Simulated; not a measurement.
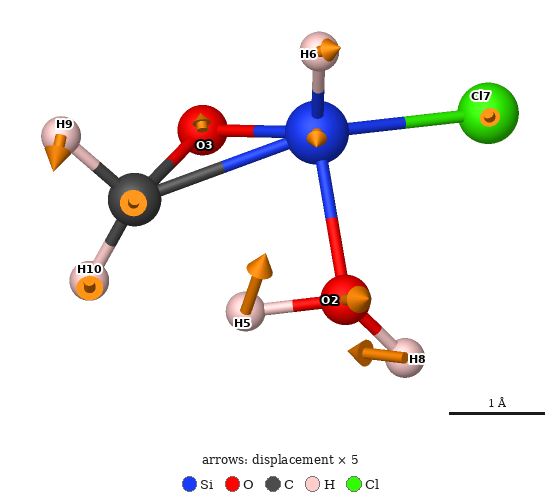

A constrained relaxation of CH$_{5}$ClO$_{2}$Si. The starting structure is drawn; orange arrows show the displacements, magnified 5 times. The two geometries are superimposed by the best rigid fit.

Style: ball-and-stick. Shown face on.

The reaction that was planned forms O2–H5, Si1–C4 and breaks Si1–O2, C4–H5 (atoms numbered from 1 in input order).

Theory: RKS PBE0-D4/def2-SVP. Settings: held fixed: the distance between atoms 2 (O) and 5 (H), the distance between atoms 1 (Si) and 4 (C), the distance between atoms 1 (Si) and 2 (O), the distance between atoms 4 (C) and 5 (H), counting from 1; force threshold 0.04 eV/Å; at most 150 steps.

Q: Describe the change and its energy.

A: After 7 geometry steps the energy has fallen by 0.175 eV. Largest force component left free by the constraints: 1 eV/Å at the start, 0.016 eV/Å at the end. The largest move after the best rigid fit is that of an H atom, 0.16 Å. Largest moves by element: H 0.16 Å, O 0.12 Å, C 0.08 Å, Cl 0.05 Å, Si 0.05 Å. Among the contacts that change: Cl–Si 2.039 → 2.085 Å, O–Si 1.599 → 1.638 Å, H–Si 1.443 → 1.471 Å, C–O 1.513 → 1.496 Å. Among the angles between lasting bonds that change: Si–O–H 124.8° → 116.5°, Si–O–H 86.7° → 78.7°, H–O–H 124.1° → 116.8°.

Time and hardware: the PBE0-D4/def2-SVP run behind this (10 atoms in its input) needed 15 s on 4 threads of Arm Neoverse V1. Command: `dft run in.yaml --threads 4 --pin off --events-out ev --progress --plain --max-ram 9574MiB`. The host was shared, and the program was a development build.
